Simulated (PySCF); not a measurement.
```xyz
16
charge 0, multiplicity 1
C     1.2394   -2.2047    2.4177
C     0.8200   -1.3324    1.5321
C     0.4076   -0.5108    0.6823
C    -0.0115    0.3830   -0.2141
C    -1.1029    0.0678   -1.1190
C    -1.7518   -1.0949   -1.1223
C     0.7068    1.6932   -0.2110
N     0.3126    2.6137   -1.1281
O     1.6023    1.9378    0.5724
H     2.0478   -1.9714    3.0909
H     0.7895   -3.1813    2.5009
H    -1.4025    0.8265   -1.8289
H    -2.5566   -1.2900   -1.8094
H    -1.4945   -1.8832   -0.4351
H     0.7954    3.4960   -1.1335
H    -0.4092    2.4597   -1.8062
```

Geometry: an end point of a reaction path computed with GFN2-xTB.

What structure does this define?

It has 16 atoms: 7 carbon, 7 hydrogen, 1 nitrogen and 1 oxygen (C7H7NO). Its SMILES string is `C=C=C=C(C=C)C(N)=O`. It has no ring. Among its groups: amide, alkene. All atoms lie on one plane. Coordination: 5 C trigonal planar; 2 C linear; 1 N trigonal planar.

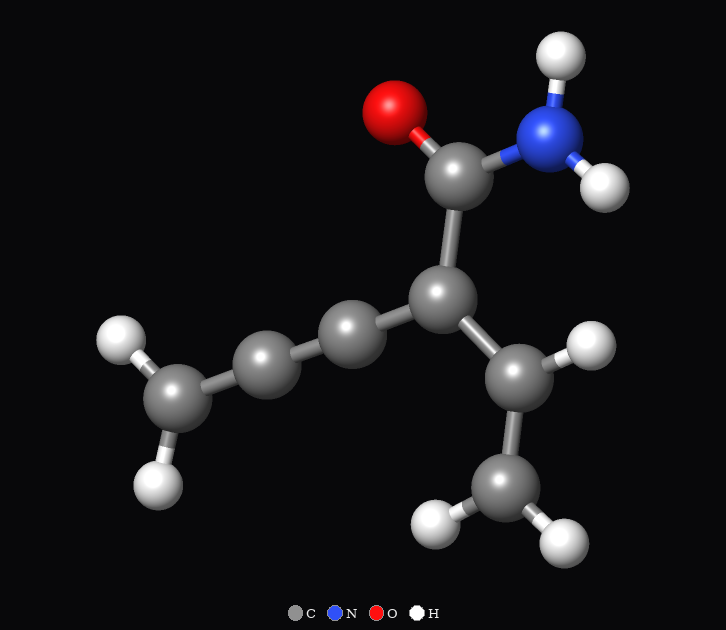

Cost: the PBE0/pcSseg-1 NMR shielding run behind this (16 atoms in its input) took 18 s of wall time on one thread of Intel Xeon 6975P-C, with a peak memory of 0.87 GiB. The host was shared with other jobs, which can slow a run.
